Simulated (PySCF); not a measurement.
## NMR shielding calculation of C$_{6}$H$_{9}$FOSi

The run: NMR shielding calculation of C$_{6}$H$_{9}$FOSi. Method and program: GIAO PBE0/pcSseg-1 NMR shielding, non-relativistic, gas phase (PySCF 2.14.0).

The geometry comes from this level: GFN2-xTB. It belongs to a series of runs on one base structure; here: H on Si replaced by allyl. Figures and captions count atoms from 1; the log counts them from 0 in places.

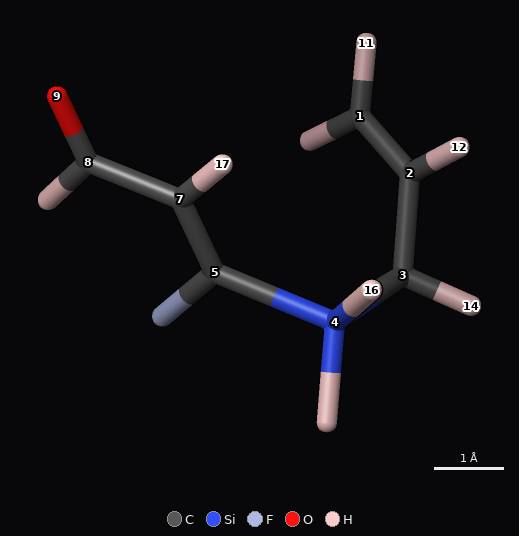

*The structure as given in the input (stick view, seen at a tilt; atoms are numbered from 1 in the order of the input).*

Bond lengths as drawn: C–C 1.32 to 1.49 Å, C–F 1.35 Å, C–H 1.08 to 1.11 Å, C–O 1.21 Å, C–Si 1.90 to 1.91 Å and H–Si 1.46 Å.

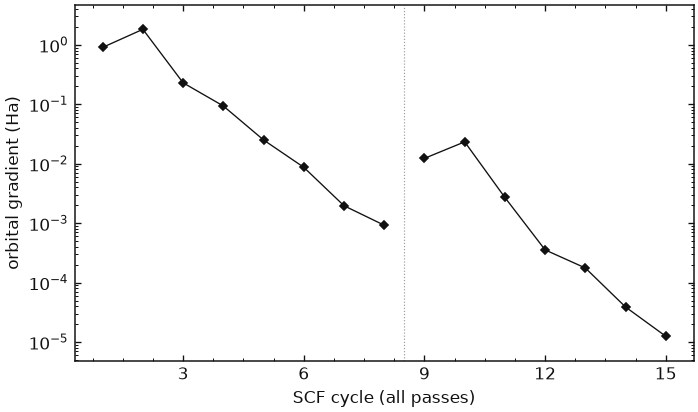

*Convergence of the self-consistent field: orbital gradient against the SCF cycle. The dotted line marks the change from a coarse to the final integration grid.*

The first 8 cycles use a coarse grid, the final grid takes over at cycle 9, and the field converges after 15 cycles in all.

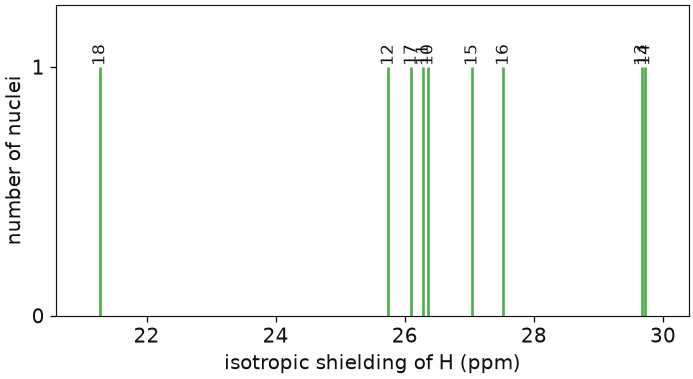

*Isotropic shieldings of the hydrogen nuclei in this fixed geometry, labelled by atom number; shielding grows to the right, so chemical shift grows to the left.*

The least shielded is H18 (21.3 ppm), the most shielded H14 (29.7 ppm).

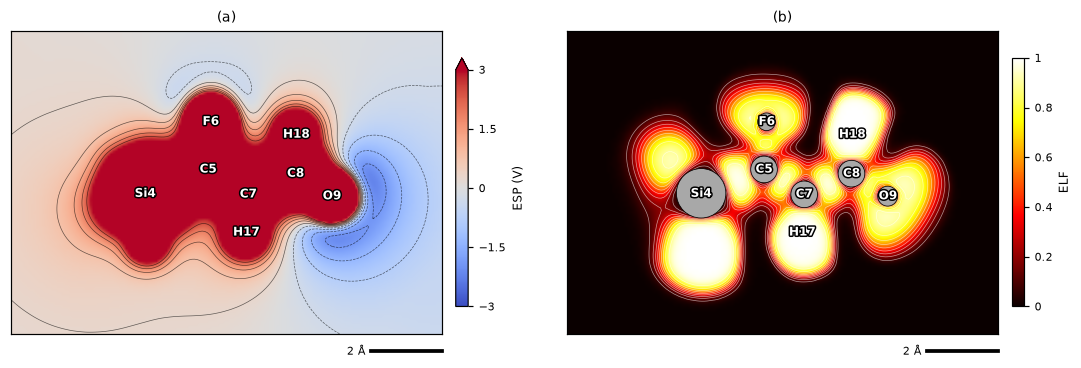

*(a) molecular electrostatic potential; (b) electron localisation function on the plane of atoms O9, C8 and H18. Grey discs, where drawn, cover atomic cores.*

C–O (1.21 Å): the ELF peaks at about 0.85 between the atoms (a multiple bond by its length, whose ELF region spreads away from the axis). C–C (1.34 Å): the ELF peaks at about 0.95 between the atoms (a multiple bond by its length, whose ELF region spreads away from the axis). C–Si (1.90 Å): the ELF peaks at about 1 between the atoms, which marks a shared electron pair.

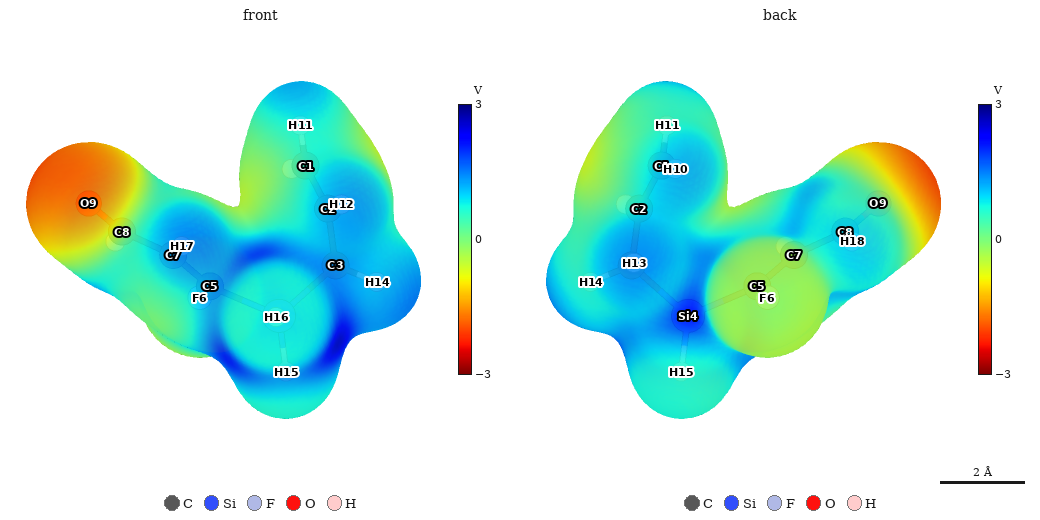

*The electrostatic potential painted on the density surface at 0.004 e/bohr³, seen face on and from behind; red is negative and blue positive.*

Its dipole moment is 4.06 D.

These pictures come from the run below.

**Input file**
```
{"job": {"kind": "nmr", "xc": "PBE0", "basis": "pcSseg-1"}, "charge": 0, "multiplicity": 1}
C      1.671661     1.281514    -1.102953
C      1.983394     0.534851    -0.059133
C      1.810368    -0.946203    -0.002316
Si     0.252524    -1.413815     1.003810
C     -1.217244    -0.686363     0.036351
F     -1.581567    -1.425137    -1.033075
C     -1.859628     0.461195     0.276122
C     -2.945057     0.990243    -0.544374
O     -3.527381     2.022329    -0.323102
H      1.282218     0.849345    -2.010604
H      1.798538     2.350051    -1.101105
H      2.369748     0.992760     0.842007
H      1.721133    -1.348968    -1.012798
H      2.685790    -1.403713     0.459556
H      0.072464    -2.864904     1.052525
H      0.244974    -0.792308     2.327877
H     -1.563931     1.046076     1.133163
H     -3.206763     0.359365    -1.413591
```

The first line tells a small driver script what to run in PySCF; the rest is the geometry in Å.

Command:
```bash
OMP_NUM_THREADS=1 python <driver script> task.json out
```

**Output**
```
coarse grid: 15896 points
cycle   1  E = -697.6792643350  dE =  1.158e+00  |g| = 9.052e-01  |ddm| = 3.835e+00
cycle   2  E = -697.1486251125  dE =  5.306e-01  |g| = 1.822e+00  |ddm| = 3.206e+00
cycle   3  E = -697.8389282411  dE = -6.903e-01  |g| = 2.294e-01  |ddm| = 2.685e+00
cycle   4  E = -697.8493627537  dE = -1.043e-02  |g| = 9.348e-02  |ddm| = 2.869e-01
cycle   5  E = -697.8508730663  dE = -1.510e-03  |g| = 2.509e-02  |ddm| = 8.227e-02
cycle   6  E = -697.8509807049  dE = -1.076e-04  |g| = 8.695e-03  |ddm| = 2.415e-02
cycle   7  E = -697.8509955721  dE = -1.487e-05  |g| = 1.964e-03  |ddm| = 8.640e-03
cycle   8  E = -697.8509961866  dE = -6.144e-07  |g| = 9.226e-04  |ddm| = 2.629e-03
final grid: 150336 points
cycle   9  E = -697.9216409461  dE = -2.504e-05  |g| = 1.230e-02  |ddm| = 2.590e-02
cycle  10  E = -697.9215642480  dE =  7.670e-05  |g| = 2.332e-02  |ddm| = 2.996e-02
cycle  11  E = -697.9216716133  dE = -1.074e-04  |g| = 2.704e-03  |ddm| = 2.170e-02
cycle  12  E = -697.9216732067  dE = -1.593e-06  |g| = 3.549e-04  |ddm| = 2.482e-03
cycle  13  E = -697.9216732228  dE = -1.604e-08  |g| = 1.762e-04  |ddm| = 3.892e-04
cycle  14  E = -697.9216732275  dE = -4.756e-09  |g| = 3.886e-05  |ddm| = 1.529e-04
cycle  15  E = -697.9216732278  dE = -3.038e-10  |g| = 1.251e-05  |ddm| = 4.639e-05
converged SCF energy = -697.9216732278

GIAO shielding tensors (ppm)
atom      isotropic    diamagn.    paramagn.     s11        s22        s33       span
  0 C       62.282     255.912    -193.630    -51.476     80.271    158.051    209.527
  1 C       47.401     259.082    -211.682    -71.704     52.716    161.190    232.894
  2 C      164.978     254.034     -89.056    151.808    156.639    186.488     34.680
  3 Si     394.446     881.613    -487.167    365.026    406.138    412.172     47.146
  4 C       -5.755     258.561    -264.316   -108.871     18.936     72.670    181.542
  5 F      267.136     475.744    -208.608    133.646    210.708    457.054    323.408
  6 C       52.607     259.180    -206.573    -57.261     84.420    130.663    187.923
  7 C       -2.764     246.685    -249.448    -91.165    -25.465    108.339    199.504
  8 O     -371.189     394.421    -765.611  -1085.857   -416.980    389.270   1475.127
  9 H       26.360      33.287      -6.926     22.323     26.234     30.524      8.201
 10 H       26.288      30.786      -4.498     23.102     25.895     29.867      6.765
 11 H       25.745      32.588      -6.843     23.706     25.692     27.838      4.133
 12 H       29.667      32.397      -2.730     26.692     27.858     34.452      7.760
 13 H       29.720      29.605       0.114     25.525     27.579     36.056     10.531
 14 H       27.043      29.131      -2.088     23.841     25.061     32.227      8.386
 15 H       27.528      30.527      -2.999     24.488     25.689     32.406      7.919
 16 H       26.101      34.705      -8.604     22.017     25.613     30.675      8.658
 17 H       21.278      28.015      -6.737     18.757     20.715     24.363      5.606
```

**Summary**

```tsv
quantity	value
outcome	converged
total energy	−697.921673 hartree
HOMO	−7.38 eV
LUMO	−1.97 eV
dipole moment	4.06 D
isotropic shielding, C	−5.8 to 165.0 ppm
isotropic shielding, Si	394.4 ppm
isotropic shielding, F	267.1 ppm
isotropic shielding, O	−371.2 ppm
isotropic shielding, H	21.3 to 29.7 ppm
hardware	1 CPU thread, shared host
wall time	86 s
peak memory	0.93 GiB
```

Hardware used: one thread of Arm Neoverse N1. The machine was shared with other jobs.
